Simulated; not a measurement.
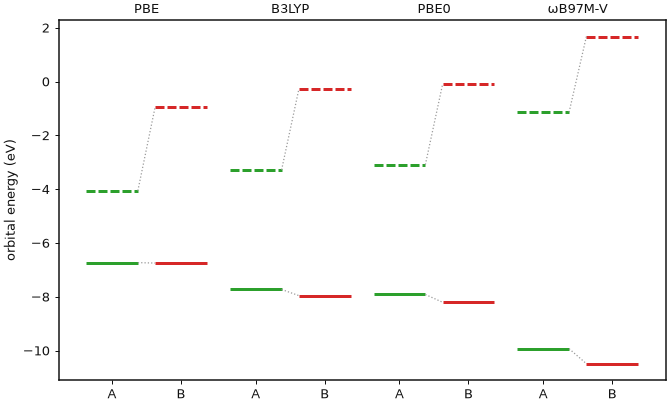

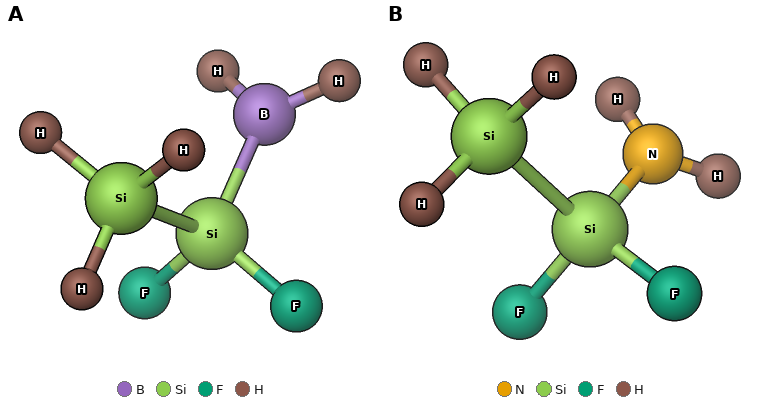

One change: A, BSi₂H₅F₂ (SMILES B[Si](F)(F)[SiH3]), becomes B, Si₂NH₅F₂ (SMILES N[Si](F)(F)[SiH3]). BH₂ on Si is replaced by NH₂. HOMO (solid) and LUMO (dashed) computed in def2-TZVPP at PBE0-D4/def2-TZVP geometries, both minima by their frequencies, gas phase. Empty levels above zero depend strongly on the basis.

**What does the change do to HOMO and LUMO?**

PBE: the HOMO falls by 0.02 eV, the LUMO rises by 3.11 eV, and the separation goes from 2.67 to 5.80 eV. B3LYP: the HOMO falls by 0.23 eV, the LUMO rises by 3.00 eV, and the separation goes from 4.45 to 7.67 eV. PBE0: the HOMO falls by 0.29 eV, the LUMO rises by 2.99 eV, and the separation goes from 4.82 to 8.11 eV. ωB97M-V: the HOMO falls by 0.55 eV, the LUMO rises by 2.81 eV, and the separation goes from 8.79 to 12.16 eV.

**Do the functionals agree on the effect?**

They agree on the direction for both levels; the HOMO shift lies between −0.55 and −0.02 eV and the LUMO shift between 2.81 and 3.11 eV, while the separations themselves differ by up to 6.4 eV between functionals.
